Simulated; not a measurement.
# SiC/Be2C/MgB2: a contact from a semiconductor to a metal

Wanted: barrier heights, local density of states and T(E) for SiC/Be2C/MgB2. The semiconductor is SiC zinc blende(111), undoped, with its far face capped by hydrogen, and the metal is MgB2 AlB2(0001), with Be2C fluorite(111) between them (whole trilayers). After relaxation the nearest pair at the metal is Mg–Be at 2.72 Å, at a slant. The common net has a side of 3.097 Å, which strains the semiconductor by +0.0 %, the layer between by +1.1 % and the metal by +0.9 %, against typed lattice constants near PBE's. The first steps treat the bulk crystals alone.

Program: an electronic-structure code. Level of theory: PBE DFT, plane waves, PAW files, in the first sound run; inputs show where later runs differ. Results are calculated unless marked as measured.

## Step 1: Starting point

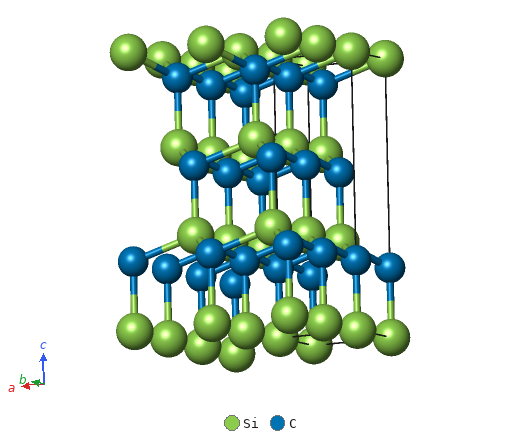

The starting structure, seen from a free direction (silicon green, carbon blue). 2×3×1 cells are drawn. Bonds to atoms that aren't drawn are left out. Some periodic images of atoms are drawn too.

## Step 2: Layer spacing of the electrode, 6 atoms, electrode SiC zinc blende(111)

The electrode is held to the junction's net and relaxed along the normal; its spacing is used for the ideal lead layers.

Input file input.yaml:

```yaml
crystal:
  lattice:
    - [3.097, 0.0, 0.0]
    - [-1.5485, 2.6820806755, 0.0]
    - [0.0, 0.0, 7.5866014998]
  atoms:
    - { symbol: Si, position: [0.0, 0.0, 0.0] }
    - { symbol: C, position: [0.0, 0.0, 0.25] }
    - { symbol: Si, position: [0.3333333333, 0.6666666667, 0.3333333333] }
    - { symbol: C, position: [0.3333333333, 0.6666666667, 0.5833333333] }
    - { symbol: Si, position: [0.6666666667, 0.3333333333, 0.6666666667] }
    - { symbol: C, position: [0.6666666667, 0.3333333333, 0.9166666667] }
kpoints:
  mp_grid: { grid: [12, 12, 4] }
scf:
  occupations: { method: fermi_dirac, width: 0.1 }
  max_iter: 150
hamiltonian:
  xc: pbe
relax:
  f_tol: 0.01
  max_steps: 40
  cell: { fix: [a, b, angles] }
```

Started as:

```bash
$ dft run input.yaml --threads 4 --pin off --max-ram 16384MiB --backend cpu --events-out ev --progress --plain --runs-dir out
```

Numbers of over 12 decimals in the logs are rounded to 6 here.

The program printed:

```text
Engine: dft, aarch64-unknown-linux-gnu
Pseudopotentials: kind: paw
Pseudopotential: Si, paw, valence charge 4, recommended cutoff 420 eV (normal), Si.paw
Pseudopotential: C, paw, valence charge 4, recommended cutoff 420 eV (normal), C.paw
Functional definition: PBE
  parameter kappa = 0.804
  parameter beta = 0.066725
  exchange = pbe_x(kappa = kappa, mu = beta*pi^2/3)
  correlation = pbe_c(beta = beta)
Crystal: 6 atoms, lattice volume = 63.017 Å³
Basis set: ecut = 420 eV, 1225 PW (Γ), exchange–correlation on 48×48×108 points (8 copies of the dense FFT grid, shifted against one another)
Bands: 18, of which v1, the nominal top of the filled ones, is band 12 counted from 1 (11 counted from 0)
Symmetry: 18 space group operations
Space group: R3m (ITA 160), of the structure as read, at distance tolerance 4.0e-5 Å
k-points: 69 of 576 (time reversal used)
Non-local potential: Si, projectors of the file, l = 0: 2, l = 1: 2, l = 2: 2
Non-local potential: C, projectors of the file, l = 0: 2, l = 1: 2, l = 2: 1
PAW form: soft (Blöchl's): semilocal exchange-correlation on the pseudo side does not see the compensation charge
PAW one-centre angular grid: Si, 110 points (default); XC on 64 Gauss nodes
PAW one-centre angular grid: C, 110 points (default); XC on 64 Gauss nodes
Initial density: superposition of atomic densities (neutral atoms: chi_scale 0, normalization atom), corrected by the library's trained network
Initial wavefunctions: pseudopotential atomic-orbital guess
Functional: x = pbe(κ = 0.804, μ = 0.219515), c = pbe(β = 0.066725)
SCF iter   1: F=—  HF=-2661.480583 eV  |F-HF|=—  |Δ(HF+E_count)|=         —  Δρ=2.38e-3  dr2=3.80e-3  ethr=1.77e-3  ⟨swp⟩=5.7  Hψ=7146  notcnv=0
preconditioner: auto → none  [insulator: Δε(μ)=1.348 eV  Ē_g=11.854 eV  σ=0.100 eV  W_gap=1.00  n_scr=4 (ndim 8)  ℏωp=22.9 eV  f_vac=0.000  D(μ)=0.00/eV (n_scr^D=0)  ε∞_Penn≈4.7]
SCF iter   2: F=—  HF=-2661.480514 eV  |F-HF|=—  |Δ(HF+E_count)|=   6.86e-5  Δρ=5.54e-4  dr2=5.85e-5  ethr=1.58e-5  ⟨swp⟩=2.3  Hψ=2590  notcnv=0
SCF iter   3: F=—  HF=-2661.480679 eV  |F-HF|=—  |Δ(HF+E_count)|=   1.65e-4  Δρ=2.58e-4  dr2=1.20e-5  ethr=2.44e-7  ⟨swp⟩=2.8  Hψ=1980  notcnv=0
iter 4 did not close the SCF: its close was put off for the readings that it lacked (scf_convergence_deferred on its scf_iter line)
SCF iter   4: F=-2661.480725 eV  HF=-2661.480725 eV  |F-HF|=1.88e-7  |Δ(HF+E_count)|=   4.61e-5  Δρ=1.36e-5  dr2=5.17e-8  ethr=5.01e-8  ⟨swp⟩=2.0  Hψ=1946  notcnv=0
iter 5 did not close the SCF: its close was put off for the readings that it lacked (scf_convergence_deferred on its scf_iter line)
SCF iter   5: F=-2661.480725 eV  HF=-2661.480725 eV  |F-HF|=7.41e-10  |Δ(HF+E_count)|=   2.12e-7  Δρ=1.49e-6  dr2=9.24e-10  ethr=2.16e-10  ⟨swp⟩=2.0  Hψ=1968  notcnv=0
SCF iter   6: F=-2661.480725 eV  HF=-2661.480725 eV  |F-HF|=3.09e-11  |Δ(HF+E_count)|=  8.72e-10  Δρ=2.40e-7  dr2=2.16e-11  ethr=3.85e-12  ⟨swp⟩=1.4  Hψ=3467  notcnv=0
SCF 1 converged in 6 iterations: F = -2661.480725 eV  dr2 = 2.16e-11
  greatest PAW one-centre occupation: 0.643 electrons in one spin orbital (limit 2), on the C atom at site 5 (counted from 0), in its partial waves of l = 0
relax step   1: F+E_penalty+E_count = -2661.48072521 eV  Δ(F+E_penalty+E_count) = +0.000e0 eV  max|allowed force component| = 6.019e-4 eV/Å  Δτ_max = 0.0000 Å  P = -0.028 GPa  Ω = 63.017 Å³  fix = [a, b, alpha, beta, gamma]  reactions: a -0.015, b -0.015 GPa  (6 SCF iters, dr2 threshold 1.00e-7 eV, accepted)
Crystal: 6 atoms, lattice volume = 63.013 Å³
Initial density: handed on by an earlier stage of this run
Initial wavefunctions: those handed on with the density
iter 1 solved again at ethr=1.37e-9 eV; its pass at ethr=3.10e-3 eV (dr2=3.29e-7 eV) is discarded
SCF iter   1: F=—  HF=-2661.480711 eV  |F-HF|=—  |Δ(HF+E_count)|=         —  Δρ=2.20e-5  dr2=3.34e-7  ethr=1.37e-9  ⟨swp⟩=2.7  Hψ=6870  notcnv=0
preconditioner: auto → none  [insulator: Δε(μ)=1.373 eV  Ē_g=11.864 eV  σ=0.100 eV  W_gap=1.00  n_scr=4 (ndim 8)  ℏωp=22.9 eV  f_vac=0.000  D(μ)=0.00/eV (n_scr^D=0)  ε∞_Penn≈4.7]
SCF iter   2: F=—  HF=-2661.480735 eV  |F-HF|=—  |Δ(HF+E_count)|=   2.39e-5  Δρ=5.92e-6  dr2=1.72e-8  ethr=1.37e-9  ⟨swp⟩=2.0  Hψ=2070  notcnv=0
iter 3 did not close the SCF: its close was put off for the readings that it lacked (scf_convergence_deferred on its scf_iter line)
SCF iter   3: F=-2661.480735 eV  HF=-2661.480735 eV  |F-HF|=8.64e-11  |Δ(HF+E_count)|=   4.45e-9  Δρ=1.91e-6  dr2=1.30e-9  ethr=7.19e-11  ⟨swp⟩=2.1  Hψ=2054  notcnv=0
iter 4 did not close the SCF: its close was put off for the readings that it lacked (scf_convergence_deferred on its scf_iter line)
SCF iter   4: F=-2661.480735 eV  HF=-2661.480735 eV  |F-HF|=1.64e-11  |Δ(HF+E_count)|=  2.50e-11  Δρ=3.09e-7  dr2=2.37e-11  ethr=5.40e-12  ⟨swp⟩=2.0  Hψ=2072  notcnv=0
iter 5 did not close the SCF: its close was put off for the readings that it lacked (scf_convergence_deferred on its scf_iter line)
SCF iter   5: F=-2661.480735 eV  HF=-2661.480735 eV  |F-HF|=9.09e-13  |Δ(HF+E_count)|=  1.86e-11  Δρ=2.91e-8  dr2=3.26e-13  ethr=1.00e-12  ⟨swp⟩=1.0  Hψ=1242  notcnv=0
iter 6 did not close the SCF: its close was put off for the readings that it lacked (scf_convergence_deferred on its scf_iter line)
SCF iter   6: F=-2661.480735 eV  HF=-2661.480735 eV  |F-HF|=4.55e-13  |Δ(HF+E_count)|=  4.55e-13  Δρ=5.73e-9  dr2=1.10e-14  ethr=1.00e-12  ⟨swp⟩=1.0  Hψ=1242  notcnv=0
SCF iter   7: F=-2661.480735 eV  HF=-2661.480735 eV  |F-HF|=0.00e0  |Δ(HF+E_count)|=  1.36e-12  Δρ=1.24e-9  dr2=7.56e-16  ethr=1.00e-12  ⟨swp⟩=1.0  Hψ=2760  notcnv=0
SCF 2 converged in 7 iterations: F = -2661.480735 eV  dr2 = 7.56e-16
relax step   2: F+E_penalty+E_count = -2661.48073472 eV  Δ(F+E_penalty+E_count) = -9.504e-6 eV  max|allowed force component| = 1.022e-3 eV/Å  Δτ_max = 0.0000 Å  P = -0.011 GPa  Ω = 63.013 Å³  energy of the carried Pulay correction = +8.637e-6 eV  fix = [a, b, alpha, beta, gamma]  reactions: a -0.010, b -0.010 GPa  (7 SCF iters, dr2 threshold 7.10e-9 eV, accepted)
Initial wavefunctions: pseudopotential atomic-orbital guess (no wavefunctions were taken with the density)
iter 1 solved again at ethr=7.88e-8 eV; its pass at ethr=3.10e-3 eV (dr2=1.89e-5 eV) is discarded
SCF iter   1: F=—  HF=-2661.480711 eV  |F-HF|=—  |Δ(HF+E_count)|=         —  Δρ=4.10e-6  dr2=4.73e-9  ethr=7.88e-8  ⟨swp⟩=3.0  Hψ=10492  notcnv=0
eigensolver tolerance schedule: the retry pair's looser diagonalisation over-reported the residual by 3996.91 of it (diagonalisation noise at 0.11 of the residual, at the tolerance the schedule requests for it); recorded, not acted on — ethr = c·dr2/N_el stays at c = 1.0e-1
SCF iter   2: F=—  HF=-2661.480735 eV  |F-HF|=—  |Δ(HF+E_count)|=   2.40e-5  Δρ=2.24e-6  dr2=1.79e-9  ethr=1.97e-11  ⟨swp⟩=3.0  Hψ=2815  notcnv=0
SCF iter   3: F=—  HF=-2661.480735 eV  |F-HF|=—  |Δ(HF+E_count)|=  2.13e-10  Δρ=1.44e-6  dr2=6.54e-10  ethr=7.44e-12  ⟨swp⟩=1.0  Hψ=1242  notcnv=0
SCF iter   4: F=—  HF=-2661.480735 eV  |F-HF|=—  |Δ(HF+E_count)|=  4.27e-11  Δρ=9.20e-7  dr2=2.44e-10  ethr=2.73e-12  ⟨swp⟩=1.0  Hψ=1242  notcnv=0
SCF iter   5: F=—  HF=-2661.480735 eV  |F-HF|=—  |Δ(HF+E_count)|=  1.82e-12  Δρ=7.00e-7  dr2=1.37e-10  ethr=1.02e-12  ⟨swp⟩=1.0  Hψ=1242  notcnv=0
SCF iter   6: F=—  HF=-2661.480735 eV  |F-HF|=—  |Δ(HF+E_count)|=  9.09e-13  Δρ=5.39e-7  dr2=8.16e-11  ethr=1.00e-12  ⟨swp⟩=1.0  Hψ=1242  notcnv=0
iter 7 did not close the SCF: its close was put off for the readings that it lacked (scf_convergence_deferred on its scf_iter line)
SCF iter   7: F=-2661.480735 eV  HF=-2661.480735 eV  |F-HF|=1.82e-12  |Δ(HF+E_count)|=  9.09e-13  Δρ=2.86e-7  dr2=2.31e-11  ethr=1.00e-12  ⟨swp⟩=1.0  Hψ=1242  notcnv=0
iter 8 did not close the SCF: its close was put off for the readings that it lacked (scf_convergence_deferred on its scf_iter line)
SCF iter   8: F=-2661.480735 eV  HF=-2661.480735 eV  |F-HF|=4.55e-13  |Δ(HF+E_count)|=  9.09e-13  Δρ=1.04e-7  dr2=3.04e-12  ethr=1.00e-12  ⟨swp⟩=1.0  Hψ=1242  notcnv=0
iter 9 did not close the SCF: its close was put off for the readings that it lacked (scf_convergence_deferred on its scf_iter line)
SCF iter   9: F=-2661.480735 eV  HF=-2661.480735 eV  |F-HF|=4.55e-13  |Δ(HF+E_count)|=  9.09e-13  Δρ=3.64e-8  dr2=3.63e-13  ethr=1.00e-12  ⟨swp⟩=1.0  Hψ=1242  notcnv=0
iter 10 did not close the SCF: its close was put off for the readings that it lacked (scf_convergence_deferred on its scf_iter line)
SCF iter  10: F=-2661.480735 eV  HF=-2661.480735 eV  |F-HF|=1.36e-12  |Δ(HF+E_count)|=  4.55e-13  Δρ=3.81e-10  dr2=8.67e-17  ethr=1.00e-12  ⟨swp⟩=1.0  Hψ=1242  notcnv=0
SCF iter  11: F=-2661.480735 eV  HF=-2661.480735 eV  |F-HF|=9.09e-13  |Δ(HF+E_count)|=  9.09e-13  Δρ=4.02e-10  dr2=8.26e-17  ethr=1.00e-12  ⟨swp⟩=1.0  Hψ=2766  notcnv=0
SCF 3 converged in 11 iterations: F = -2661.480735 eV  dr2 = 8.26e-17
relax step   3: F+E_penalty+E_count = -2661.48073472 eV  Δ(F+E_penalty+E_count) = +2.274e-12 eV  max|allowed force component| = 1.022e-3 eV/Å  Δτ_max = 0.0000 Å  P = -0.012 GPa  Ω = 63.013 Å³  fix = [a, b, alpha, beta, gamma]  reactions: a -0.011, b -0.011 GPa  stress off target by 1.37e-2 GPa on what of the cell is left free  SCF on the basis re-selected at this cell (its energy is not comparable with the rows above)  (11 SCF iters)
basis re-selected at this cell: Δ(F+E_penalty+E_count) = +2.274e-12 eV, ΔP = -0.000 GPa vs the last step (what re-selecting the basis moved, of the pressure what is left beyond the Pulay correction that the steps carried, after the strain that the cell walked since its last selection, with what the two solves' SCF thresholds leave and, on support functions, any second-order correction that the steps lacked; it is no  [...]
SCF converged after 11 iterations
Free energy (F): -2661.480735 eV
Harris-Foulkes:  -2661.480735 eV  (|F-HF|=9.09e-13)
Internal energy: -2661.480680 eV  (E = F + TS)
E sigma→0 (E₀):  -2661.480708 eV
Entropy (-TS):   -0.000054 eV (-0.009 meV/atom)
Fermi energy:    10.071551 eV
--- Per-component energies (eV) ---
  E_band       = 82.509951
  E_kinetic    = 404.742827
  E_local      = -315.956988  (includes V_loc(G=0)·N_el)
  E_nonlocal   = 154.990211
  E_hartree    = 96.611039
  E_xc         = -315.708293
  E_vxc        = -327.066085  (∫ρ·V_xc dr)
  E_paw        = -1836.062422  (= ΣΔE_a)
  E_vpaw       = -27.422126  (= ΣTr[D̂ρ^β])
  E_aug_tail   = 0.000034  (compensation charges beyond the density's cutoff)
  E_ewald      = -850.097088
  E_smearing   = -0.000054  (= −TS)
  E_closure    = 0.000000  (closes the sum)
  Σ components = -2661.480735   (vs F -2661.480735, Δ=0.00e0)
--- Forces (eV/Å), atoms counted from 1 ---
  atom   1  Si    -0.00000000     0.00000000     0.00102225
  atom   2  C      0.00000000    -0.00000000    -0.00102214
  atom   3  Si    -0.00000000     0.00000000     0.00102225
  atom   4  C      0.00000000    -0.00000000    -0.00102214
  atom   5  Si    -0.00000000     0.00000000     0.00102225
  atom   6  C      0.00000000    -0.00000000    -0.00102214
  max |Σ_I F_I| component: 3.54e-7 eV/Å
--- Stress (GPa, compression-positive) ---
       -0.010601       0.000000      -0.000000
        0.000000      -0.010601      -0.000000
       -0.000000      -0.000000      -0.013740
  P = ⅓ Tr σ = -0.0116 GPa (-0.116 kbar)
--- Relaxed structure (2 steps of the walk, 2 accepted, 1 SCFs on fresh bases) ---
  F+E_penalty+E_count = -2661.48073472 eV   max|allowed force component| = 1.022e-3 eV/Å   (the final SCF, on the basis selected at the relaxed cell)
  cell:  # Å, volume = 63.0125 Å³
    - [3.097000, 0, 0]
    - [-1.548500, 2.682081, 0]
    - [0, 0, 7.586017]
  atoms:
    - { symbol: Si, position: [0, 0, -3.873759538431512e-6] }
    - { symbol: C, position: [0, 0, 0.250004] }
    - { symbol: Si, position: [0.333333, 0.666667, 0.333329] }
    - { symbol: C, position: [0.333333, 0.666667, 0.583337] }
    - { symbol: Si, position: [0.666667, 0.333333, 0.666663] }
    - { symbol: C, position: [0.666667, 0.333333, 0.916671] }
```

It took 5.6 s on 4 threads of Arm Neoverse V2, shared host; peak memory 0.43 GiB; 20 s of CPU time.

Little changed from the start: no atom moved by 0.005 Å and no cell edge by 0.1 %.

This step gave:

- free energy: -2661.4807 eV
- Fermi energy: 10.07 eV
- pressure: -0.01165 GPa

## Step 3: The strained electrode, 3 atoms, electrode MgB2 AlB2(0001)

System of this step: MgB2. It takes space group P6/mmm (No. 191, hexagonal). Conventional cell: a = 3.097 Å, b = 3.097 Å, c = 3.508 Å, α = 90.00°, β = 90.00°, γ = 120.00°. Nearest to Mg lie 12 B at 2.50 Å. B has 3 B at 1.79 Å and 6 Mg at 2.50 Å nearest. Farther neighbours are not listed.

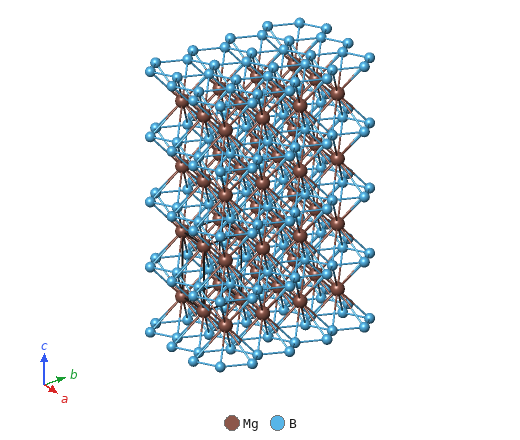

The cell of this step (magnesium brown, boron blue). 2×3×3 cells are drawn. Some periodic images of atoms are drawn too.

The electrode is held to the junction's net and relaxed along the normal; its spacing is used for the ideal lead layers.

input.yaml, the sections that differ from step 2:

```yaml
crystal:
  lattice:
    - [3.097, 0.0, 0.0]
    - [-1.5485, 2.6820806755, 0.0]
    - [0.0, 0.0, 3.5082680782]
  atoms:
    - { symbol: Mg, position: [0.0, 0.0, 0.0] }
    - { symbol: B, position: [0.3333333333, 0.6666666667, 0.5] }
    - { symbol: B, position: [0.6666666667, 0.3333333333, 0.5] }
kpoints:
  mp_grid: { grid: [12, 12, 9] }
# scf, hamiltonian, relax: as in step 2
```

The program printed:

```text
[...]
Crystal: 3 atoms, lattice volume = 29.141 Å³
Basis set: ecut = 420 eV, 563 PW (Γ), exchange–correlation on 48×48×48 points (8 copies of the dense FFT grid, shifted against one another)
Bands: 12, of which v1, the nominal top of the filled ones, is band 8 counted from 1 (7 counted from 0)
Symmetry: 24 space group operations
[...]
k-points: 95 of 1296
[...]
SCF iter   1: F=—  HF=-2236.030635 eV  |F-HF|=—  |Δ(HF+E_count)|=         —  Δρ=1.15e-3  dr2=2.32e-4  ethr=1.77e-3  ⟨swp⟩=5.0  Hψ=6020  notcnv=0
[...]
SCF iter   6: F=-2236.031486 eV  HF=-2236.031486 eV  |F-HF|=1.87e-8  |Δ(HF+E_count)|=   1.10e-7  Δρ=9.42e-6  dr2=1.14e-8  ethr=6.25e-10  ⟨swp⟩=4.0  Hψ=3736  notcnv=0
SCF 1 converged in 6 iterations: F = -2236.031486 eV  dr2 = 1.14e-8
[...]
relax step   1: F+E_penalty+E_count = -2236.03148586 eV  Δ(F+E_penalty+E_count) = +0.000e0 eV  max|allowed force component| = 1.943e-16 eV/Å  Δτ_max = 0.0000 Å  P = -1.873 GPa  Ω = 29.141 Å³  fix = [a, b, alpha, beta, gamma]  reactions: a -3.032, b -3.032 GPa  (6 SCF iters, dr2 threshold 1.00e-7 eV, accepted)
Crystal: 3 atoms, lattice volume = 29.187 Å³
[...]
SCF iter   2: F=-2236.031508 eV  HF=-2236.031508 eV  |F-HF|=9.10e-8  |Δ(HF+E_count)|=   2.05e-5  Δρ=3.60e-5  dr2=1.77e-7  ethr=1.87e-9  ⟨swp⟩=3.6  Hψ=4404  notcnv=0
SCF 2 converged in 2 iterations: F = -2236.031508 eV  dr2 = 1.77e-7
relax step   2: F+E_penalty+E_count = -2236.03150784 eV  Δ(F+E_penalty+E_count) = -2.198e-5 eV  max|allowed force component| = 2.660e-16 eV/Å  Δτ_max = 0.0000 Å  P = -2.040 GPa  Ω = 29.187 Å³  energy of the carried Pulay correction = -4.604e-5 eV  fix = [a, b, alpha, beta, gamma]  reactions: a -3.076, b -3.076 GPa  (2 SCF iters, dr2 threshold 3.00e-7 eV, accepted)
[...]
SCF iter   5: F=-2236.031558 eV  HF=-2236.031558 eV  |F-HF|=1.82e-12  |Δ(HF+E_count)|=  8.28e-11  Δρ=1.09e-7  dr2=1.32e-12  ethr=1.00e-12  ⟨swp⟩=5.5  Hψ=4479  notcnv=0
SCF 3 converged in 5 iterations: F = -2236.031558 eV  dr2 = 1.32e-12
relax step   3: F+E_penalty+E_count = -2236.03155826 eV  Δ(F+E_penalty+E_count) = -5.042e-5 eV  max|allowed force component| = 2.660e-16 eV/Å  Δτ_max = 0.0000 Å  P = -2.039 GPa  Ω = 29.187 Å³  fix = [a, b, alpha, beta, gamma]  reactions: a -3.076, b -3.076 GPa  stress off target by 3.61e-2 GPa on what of the cell is left free  SCF on the basis re-selected at this cell (its energy is not comparable with the rows above)  (5 SCF iters)
basis re-selected at this cell: Δ(F+E_penalty+E_count) = -5.042e-5 eV, ΔP = +0.001 GPa vs the last step (what re-selecting the basis moved, of the pressure what is left beyond the Pulay correction that the steps carried, after the strain that the cell walked since its last selection, with what the two solves' SCF thresholds leave and, on support functions, any second-order correction that the steps lacked; it is no m [...]
SCF converged after 5 iterations
Free energy (F): -2236.031558 eV
[...]
Internal energy: -2236.010848 eV  (E = F + TS)
E sigma→0 (E₀):  -2236.021203 eV
Entropy (-TS):   -0.020710 eV (-6.903 meV/atom)
Fermi energy:    9.130030 eV
[...]
--- Stress (GPa, compression-positive) ---
       -3.076475      -0.000000       0.000000
       -0.000000      -3.076475       0.000000
        0.000000       0.000000       0.036094
  P = ⅓ Tr σ = -2.0390 GPa (-20.390 kbar)
--- Relaxed structure (2 steps of the walk, 2 accepted, 1 SCFs on fresh bases) ---
[...]
cell:  # Å, volume = 29.1868 Å³
    - [3.097000, 0, 0]
    - [-1.548500, 2.682081, 0]
    - [0, 0, 3.513765]
  atoms:
    - { symbol: Mg, position: [0, 0, 0] }
    - { symbol: B, position: [0.333333, 0.666667, 0.5] }
    - { symbol: B, position: [0.666667, 0.333333, 0.5] }
```

Elapsed: 1.2 s, on 4 threads; peak memory 0.32 GiB.

The steps of the relaxation:

```csv
step,energy less that of the first step (eV),largest force component (eV/Å),pressure (GPa),volume (Å³)
1,0.0000,0.0000,-1.87,29.14
2,0.0000,0.0000,-2.04,29.19
3*,-0.0001,0.0000,-2.04,29.19
```

Relaxation steps marked * repeat the geometry before them on a plane-wave basis chosen anew for their cell, so energy and pressure can jump there.

Forces are held to the 24 operations that the run works with; a distortion that breaks them can't arise in this run.

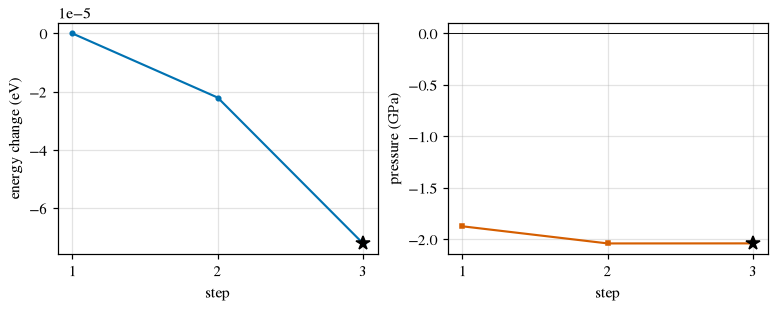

Energy and pressure along the relaxation. Stars mark steps on a basis chosen anew.

```csv
"conventional cell, symmetrised",before,after,change
a (Å),3.097,3.097,-0.0 %
b (Å),3.097,3.097,-0.0 %
c (Å),3.508,3.514,+0.2 %
volume (Å³/atom),9.71,9.73,+0.2 %
```

Final coordinates:

```xyz
3
Lattice="3.0970 0.0000 0.0000 -1.5485 2.6821 0.0000 0.0000 0.0000 3.5138" Properties=species:S:1:pos:R:3 pbc="T T T"
Mg    0.0000    0.0000    0.0000
B     0.0000    1.7881    1.7569
B     1.5485    0.8940    1.7569
```

Numbers from this step:

```
free energy  : -2236.0316 eV
Fermi energy : 9.130 eV
pressure     : -2.039 GPa
```

(Continued in part 2 of 5.)

[Logs are printed without paths, hosts, clocks, repeated set-up lines and the standing remarks that a program may print on its own settings, such as how far it seeks lower states.]

[Hosts, paths, dates, database ids (printed as entryN), source tags and the programs' standing remarks are cut or masked in the printed files.]
